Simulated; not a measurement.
H$_{7}$C$_{2}$F: several calculations on one system

## 1. Relaxation

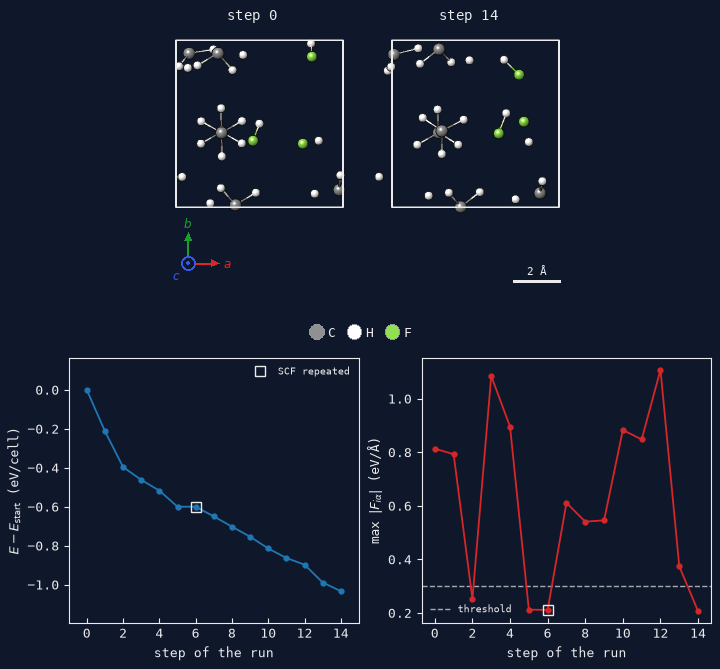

First and last geometry of a relaxation of an amorphous cell of composition H₇C₂F, with the history of the run. The picture is a ball-and-stick view of the cell of the calculation (origin shifted), seen along the c axis.

The cell holds 3 C2H6 + 3 HF. The run prepares the start of a later molecular dynamics calculation, from a guessed geometry.

Method: DFT PBE-D3(BJ), scalar-relativistic, plane waves, PAW. (plane-wave cutoff 420 eV; k-point mesh 1 × 1 × 1; occupations fermi dirac; smearing width 0.02 eV; no spin polarisation; atoms relaxed in a fixed cell; force threshold 0.3 eV/Å; at most 15 steps)

Did the run converge, and what did it change?

Answer. It converged. Over 13 accepted moves (14 points after the start) the energy falls by 1.033 eV per cell of the calculation. Largest force component: 0.81 eV/Å at the start, 0.21 eV/Å at the end. 1 step only repeated the SCF at the same geometry. The forces were under the threshold at step 2 (counted from 0), but the run went on from there. An H atom moves most: 1.48 Å along [3 1 1]. By element the largest moves are H 1.48 Å, F 1.33 Å, C 0.67 Å. The cell doesn't change. Near-neighbour distances that change, for instance: F–H 0.934 → 0.954 Å, C–H 1.093 → 1.106 Å, C–C 1.524 → 1.529 Å. Bond angles that change, for instance: H–C–H 107.7° → 111.2°, H–C–H 107.7° → 104.5°, H–C–H 107.7° → 105.5°.

Limits of the set-up: the periodic images lie only 7.2 Å apart, so the values are limited by the cell's size.

## 2. Dynamics

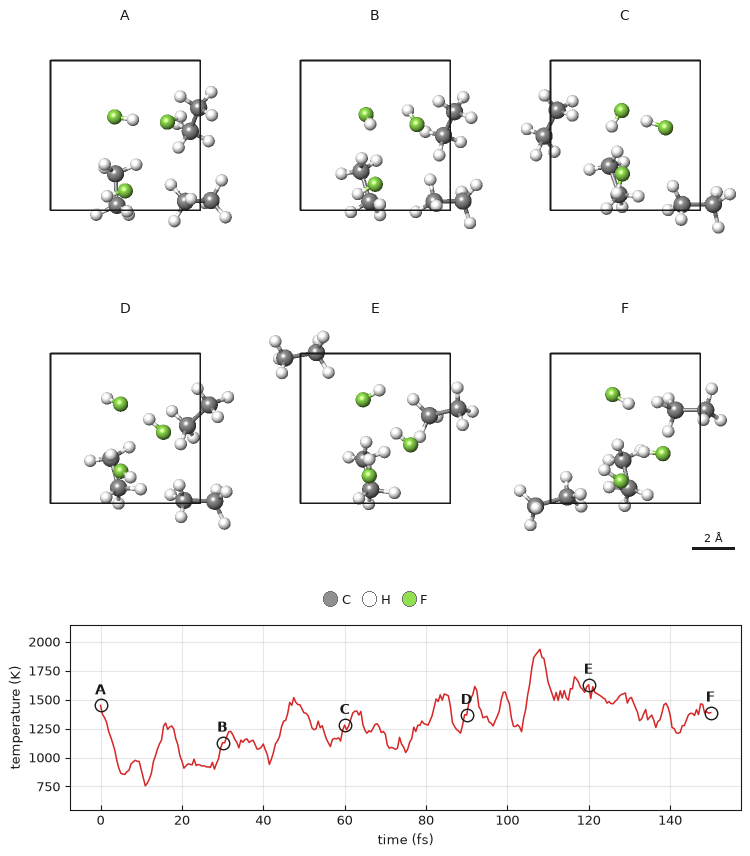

Molecular dynamics of a periodic cell with 3 C2H6 + 3 HF at 0.66 g/cm³, 150 fs long. Frames (A at 0 fs, B at 30 fs, C at 60 fs, D at 90 fs, E at 120 fs, F at 150 fs) and the history of the run. The picture is a ball-and-stick view of the simulation cell, seen along the a axis. Atoms that leave the cell re-enter on the other side.

Method: DFT PBE-D3(BJ), scalar-relativistic, plane waves, PAW. Settings: plane-wave cutoff 420 eV; k-point mesh 1 × 1 × 1; Fermi-Dirac smearing 0.02 eV; Langevin thermostat (NVT); set temperature 1500 K; time step 0.5 fs; H given the mass 2.014 u; friction 0.02 per fs.

The input:
```yaml
crystal:
  lattice:
    - [7.230427, 0.0, 0.0]
    - [0.0, 7.230427, 0.0]
    - [0.0, 0.0, 7.230427]
  atoms:
    - { symbol: C, position: [0.57508747, 0.98571744, 0.68023247] }
    - { symbol: C, position: [0.44485243, 0.93008488, 0.52311692] }
    - { symbol: H, position: [0.62784797, 0.86378232, 0.75516829] }
    - { symbol: H, position: [0.68973863, 1.074179, 0.63088495] }
    - { symbol: H, position: [0.50429687, 1.07024673, 0.78501387] }
    - { symbol: H, position: [0.38306102, 1.05252817, 0.4578898] }
    - { symbol: H, position: [0.51795903, 0.85223495, 0.41491841] }
    - { symbol: H, position: [0.33154359, 0.84231763, 0.57363634] }
    - { symbol: C, position: [0.05013203, 1.06886849, 0.06145801] }
    - { symbol: C, position: [0.17455984, 0.89787239, 0.05546217] }
    - { symbol: H, position: [0.08655723, 1.16560545, -0.05075633] }
    - { symbol: H, position: [-0.0961545, 1.03111817, 0.04484181] }
    - { symbol: H, position: [0.06441645, 1.13960035, 0.19567321] }
    - { symbol: H, position: [0.13854013, 0.80066534, 0.16619995] }
    - { symbol: H, position: [0.15894731, 0.82422579, -0.07645281] }
    - { symbol: H, position: [0.3211611, 0.93498008, 0.07129048] }
    - { symbol: C, position: [0.44280925, 0.43029994, 0.23901499] }
    - { symbol: C, position: [0.46228774, 0.44083718, 0.02876893] }
    - { symbol: H, position: [0.43659413, 0.5687948, 0.30048945] }
    - { symbol: H, position: [0.31547201, 0.35797786, 0.27969865] }
    - { symbol: H, position: [0.56034202, 0.35813434, 0.30252844] }
    - { symbol: H, position: [0.46248565, 0.30230563, -0.03341161] }
    - { symbol: H, position: [0.34789641, 0.5188794, -0.03371495] }
    - { symbol: H, position: [0.59247037, 0.50785968, -0.01137331] }
    - { symbol: F, position: [0.80336159, 0.4252873, 0.61957476] }
    - { symbol: H, position: [0.84774514, 0.54693823, 0.59984198] }
    - { symbol: F, position: [0.95383454, 0.49575206, 0.12535] }
    - { symbol: H, position: [0.98337161, 0.37431916, 0.08960995] }
    - { symbol: F, position: [0.92499029, 0.7772396, 0.58472017] }
    - { symbol: H, position: [0.83496184, 0.86618114, 0.62214352] }
basis:
  ecutwfc: 420.0
kpoints:
  mp_grid: { grid: [1, 1, 1] }
hamiltonian:
  xc: pbe
  dispersion: d3bj
scf:
  occupations: { method: fermi_dirac, width: 0.02 }
  lower_state_search: "off"
md:
  timestep: 0.5
  n_steps: 300
  ensemble: nvt_langevin
  temperature: 1500.0
  initial_velocities: maxwell_boltzmann
  seed: 614523
  friction: 0.02
  masses: [{ species: H, mass: 2.014 }]
```

Command:
```bash
dft run input.yaml --threads 1 --pin off --max-ram 3072MiB --backend cpu --events-out ev --progress --plain --runs-dir out
```

Q: What do the frames and curves show?

A: Root-mean-square distances from the starting positions over the second half, with the common drift of all atoms taken out: H 1.25 Å, F 1.14 Å, C 0.76 Å. The heavy atoms stay within a fraction of a molecule's size of their starting places; so short a run doesn't tell a liquid from a solid. The mean temperature in the second half is 1442 K (standard deviation 162 K). The potential energy still changes at the end, so equilibrium isn't shown. The potential energy in the second half lies on average 130 meV per atom above the first frame.

Limits of the set-up: masses were changed (H 2.014 u), which shifts the vibrations; the periodic images lie only 7.2 Å apart, so the values are limited by the cell's size.

## 3. Dynamics

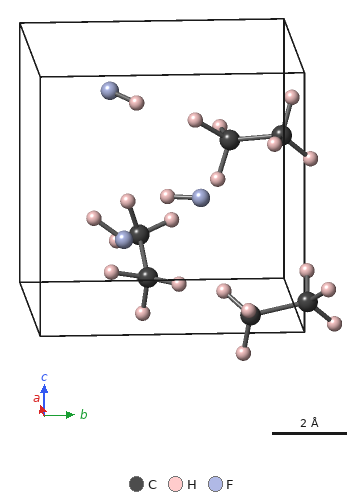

Starting frame of a dynamics run of a periodic cell with 3 C2H6 + 3 HF at 0.66 g/cm³. It starts from the last geometry of an earlier run, with fresh velocities. Style: ball-and-stick. Shown: the simulation cell, from a free direction.

Theory: DFT PBE-D3(BJ), scalar-relativistic, plane waves, PAW.

The input:
```yaml
crystal:
  lattice:
    - [7.230427, 0.0, 0.0]
    - [0.0, 7.230427, 0.0]
    - [0.0, 0.0, 7.230427]
  atoms:
    - { symbol: C, position: [0.52657669, 0.95080569, 0.64462192] }
    - { symbol: C, position: [0.45897595, 0.74949441, 0.6445547] }
    - { symbol: H, position: [0.54697213, 0.99130583, 0.78697478] }
    - { symbol: H, position: [0.67520108, 0.93598065, 0.58037751] }
    - { symbol: H, position: [0.41153647, 1.05131947, 0.57723552] }
    - { symbol: H, position: [0.33160305, 0.70154771, 0.72274793] }
    - { symbol: H, position: [0.41921866, 0.70031552, 0.50257763] }
    - { symbol: H, position: [0.57795355, 0.62774404, 0.69872043] }
    - { symbol: C, position: [0.22195615, 1.02517459, 0.06508952] }
    - { symbol: C, position: [0.28458236, 0.8142881, 0.00454357] }
    - { symbol: H, position: [0.11429564, 1.11896426, 0.001629] }
    - { symbol: H, position: [0.16188877, 1.01835387, 0.19794655] }
    - { symbol: H, position: [0.35409118, 1.11460306, 0.08352718] }
    - { symbol: H, position: [0.24512821, 0.71041596, 0.10719359] }
    - { symbol: H, position: [0.19195849, 0.77998774, -0.12232391] }
    - { symbol: H, position: [0.43377658, 0.81905944, -0.00899815] }
    - { symbol: C, position: [0.33964877, 0.39710835, 0.30977052] }
    - { symbol: C, position: [0.44165775, 0.43787334, 0.12320218] }
    - { symbol: H, position: [0.2922006, 0.51595614, 0.3754028] }
    - { symbol: H, position: [0.23360814, 0.30338309, 0.31057273] }
    - { symbol: H, position: [0.46396086, 0.36384904, 0.41370624] }
    - { symbol: H, position: [0.51348875, 0.30570826, 0.13080248] }
    - { symbol: H, position: [0.34342021, 0.41053117, 0.00621022] }
    - { symbol: H, position: [0.52209319, 0.56183945, 0.07888784] }
    - { symbol: F, position: [0.90117843, 0.3294823, 0.74915101] }
    - { symbol: H, position: [0.95905042, 0.43560689, 0.68829841] }
    - { symbol: F, position: [0.91559517, 0.38455244, 0.17077351] }
    - { symbol: H, position: [0.96332987, 0.27406339, 0.24549868] }
    - { symbol: F, position: [0.78759669, 0.66550245, 0.35417033] }
    - { symbol: H, position: [0.76816948, 0.53767485, 0.36609588] }
basis:
  ecutwfc: 420.0
kpoints:
  mp_grid: { grid: [1, 1, 1] }
hamiltonian:
  xc: pbe
  dispersion: d3bj
scf:
  occupations: { method: fermi_dirac, width: 0.02 }
  lower_state_search: "off"
md:
  timestep: 0.5
  n_steps: 400
  ensemble: nvt_nose_hoover
  temperature: 1500.0
  initial_velocities: maxwell_boltzmann
  seed: 209279
  nose_hoover: { tau: 50.0, chain_length: 3 }
  masses: [{ species: H, mass: 2.014 }]
```

Command:
```bash
dft run input.yaml --threads 1 --pin off --max-ram 3072MiB --backend cpu --events-out ev --progress --plain --runs-dir out
```

Question: What does the trajectory do?

Answer: The mean temperature in the second half is 1445 K (standard deviation 181 K). The potential energy in the second half lies on average 14.5 meV per atom below the first frame. Root-mean-square distances from the starting positions over the second half, with the common drift of all atoms taken out: H 2.38 Å, F 1.69 Å, C 1.60 Å. The molecules turn and drift from their places.

Along the run (each row but the first and the last is the mean over the interval that it begins):

```tsv
time (fs)	potential energy (meV/atom)	T (K)
0.0	0.0	1500
20.0	7.1	1471
40.0	13.0	1472
60.0	-12.1	1748
80.0	-8.3	1755
100.0	-5.6	1686
120.0	-1.8	1511
140.0	-16.1	1434
160.0	-22.8	1329
180.0	-25.7	1268
200.0	-26.9	1259
```

The paths of the atoms:

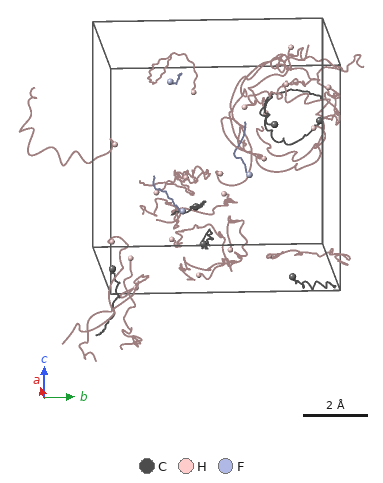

Limits of the set-up: masses were changed (H 2.014 u), which shifts the vibrations; the periodic images lie only 7.2 Å apart, so the values are limited by the cell's size.

The run took 11 min on 1 thread of Arm Neoverse V1, with other jobs on the host, peak memory 0.38 GiB.
